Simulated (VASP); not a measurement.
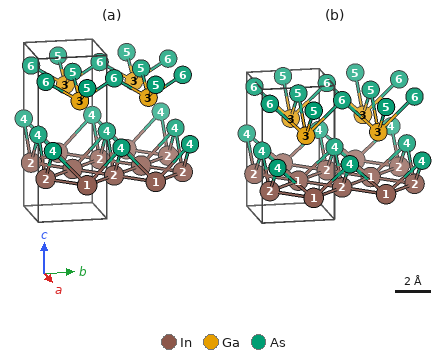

The structure of crystalline In₂GaAs₃ (a generated structure, set up in P4mm) before (left) and after (right) a relaxation, at one scale.

Style: ball-and-stick. Shown: the cell of the calculation, repeated 2 × 2 × 1 with one cell outlined, slightly off an axis.

The run lets cell and atoms move.

The calculation used Kohn-Sham DFT of a periodic cell, PBE, VASP PAW PBE potentials, recommended in VASP 6.6.1.

Input
```
PREC     = Normal         # precision mode
ENCUT    = 520            # plane-wave cutoff, eV
EDIFF    = 1E-4           # SCF threshold, eV
ISMEAR   = 0              # smearing method
SIGMA    = 0.15           # smearing width, eV
LREAL    = F              # projectors in reciprocal space
LASPH    = T              # aspherical terms in the spheres
NELM     = 60             # most SCF steps
ALGO     = Fast           # electronic algorithm
ISIF     = 3              # what is computed and relaxed
LWAVE    = F              # write WAVECAR
LCHARG   = F              # write CHGCAR
GGA      = PE             # functional
IBRION   = 2              # ionic algorithm
NSW      = 24             # ionic steps
EDIFFG   = -0.08          # ionic threshold
```

Launched with:
```bash
cat potpaw_PBE.64/In_d/POTCAR potpaw_PBE.64/Ga_d/POTCAR potpaw_PBE.64/As/POTCAR > POTCAR
mpirun -np 1 vasp_std > vasp.out
```

Describe what moved and what it gained.

The relaxation stopped without meeting its thresholds, so the last structure isn't shown to be converged. The atom that moves furthest relative to the cell is Ga3 (0.61 Å along −c). By element the largest moves are Ga 0.61 Å, As 0.37 Å, In 0.09 Å. Cell: a = b 4.029 → 4.252 Å (+5.5 %), c 9.666 → 7.912 Å (−18.1 %). Volume −8.8 %. Among the contacts that change: In1–As5 3.921 → 2.748 Å, Ga3–As5 2.364 → 2.916 Å, In1–In2 2.849 → 3.007 Å, In1–As4 2.927 → 2.838 Å. New bonds form, among them: In1–As5 (3.92 → 2.75 Å), In2–As6 (3.92 → 2.75 Å). Among the angles between lasting bonds that change: Ga3–As6–Ga3 116.9° → 93.6°, As5–Ga3–As5 116.9° → 93.6°, As5–Ga3–As6 74.1° → 62.1°. The space group stays P4mm (No. 99). After 23 geometry steps the energy has fallen by 2.490 eV per cell of the calculation. Largest force component: 4.1 eV/Å at the start, 0.087 eV/Å at the end. Pressure: 6.10 GPa at the start and 0.03 GPa at the end. It ran on 1 thread of Intel(R) Xeon(R) 6975P-C (Granite Rapids) (shared host).

Cost: the PBE cell relaxation behind this (6 atoms in its input) lasted 4.4 min of wall time on one MPI rank of Intel Xeon 6975P-C (Granite Rapids). The machine was shared with other jobs, which can slow a run.
